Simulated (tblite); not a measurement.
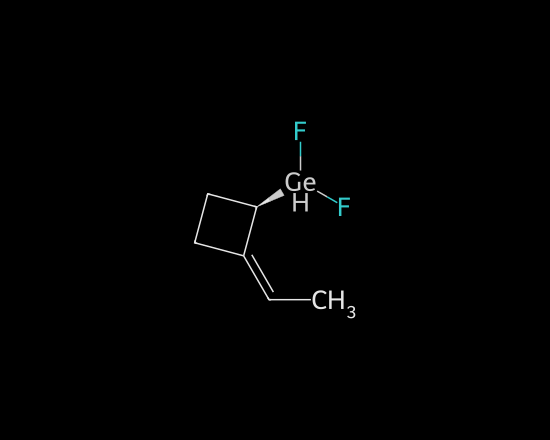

Figure made from data computed with tblite.

A structural formula.

**Write the SMILES.**

C/C=C1/CC[C@H]1[GeH]([F])[F]

**What is the molecular formula?**

C6H10F2Ge.

**An optimisation with GFN2-xTB gave a structure of which point group?**

C1.

Run time: the GFN2-xTB harmonic vibrations run behind this (19 atoms in its input) took 0.99 s on one thread of Intel Xeon at 2.7 GHz, with a peak memory of 0.18 GiB. The host was shared with other jobs.
